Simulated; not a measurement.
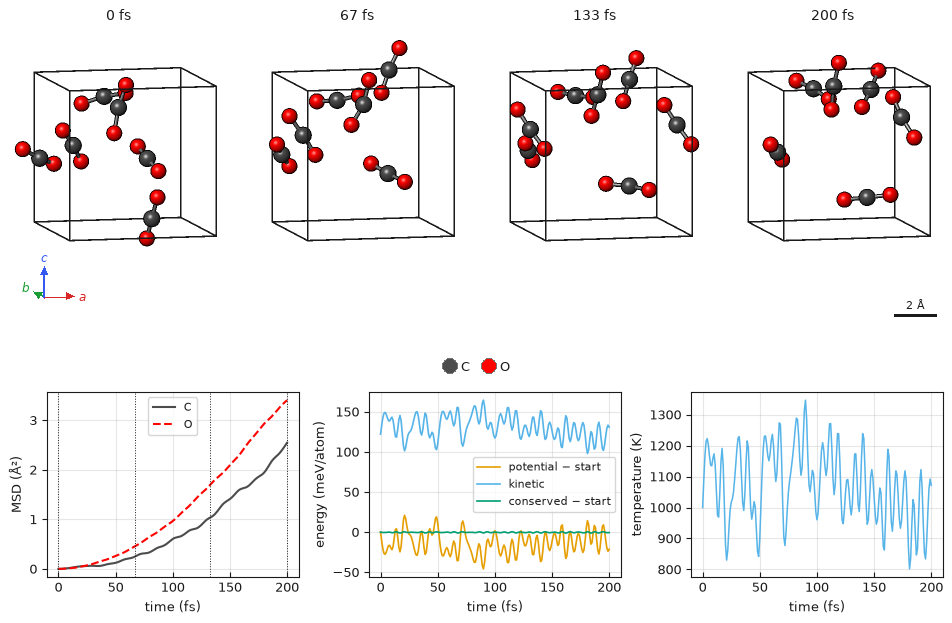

A Born-Oppenheimer molecular dynamics run of a periodic cell with 6 CO2 at 1.107 g/cm³, 200 fs long. It starts from the last geometry of an earlier run, with fresh velocities. Frames and the history of the run. A ball-and-stick model of the simulation cell, seen slightly off an axis. Atoms that leave the cell re-enter on the other side.

These are results of DFT PBE-D3(BJ), scalar-relativistic, plane waves, PAW, not measurements. Set-up: plane-wave cutoff 420 eV; k-point mesh 1 × 1 × 1; Fermi-Dirac smearing 0.002 eV; Nosé-Hoover thermostat (NVT); set temperature 1000 K; time step 1 fs; thermostat time 200.0 fs.

Question: What happens in this trajectory?

Answer: The mean temperature in the second half is 1044 K (standard deviation 106 K). The potential energy in the second half lies on average 13.2 meV per atom below the first frame. Root-mean-square distances from the starting positions over the second half, with the common drift of all atoms taken out: O 1.47 Å, C 1.19 Å. The molecules turn and drift from their places.

Limits of the set-up: the periodic images lie only 7.3 Å apart, so the values are limited by the cell's size.

Cost: 7.3 min on 1 thread of Arm Neoverse V1, with other jobs on the host, peak memory 0.4 GiB.
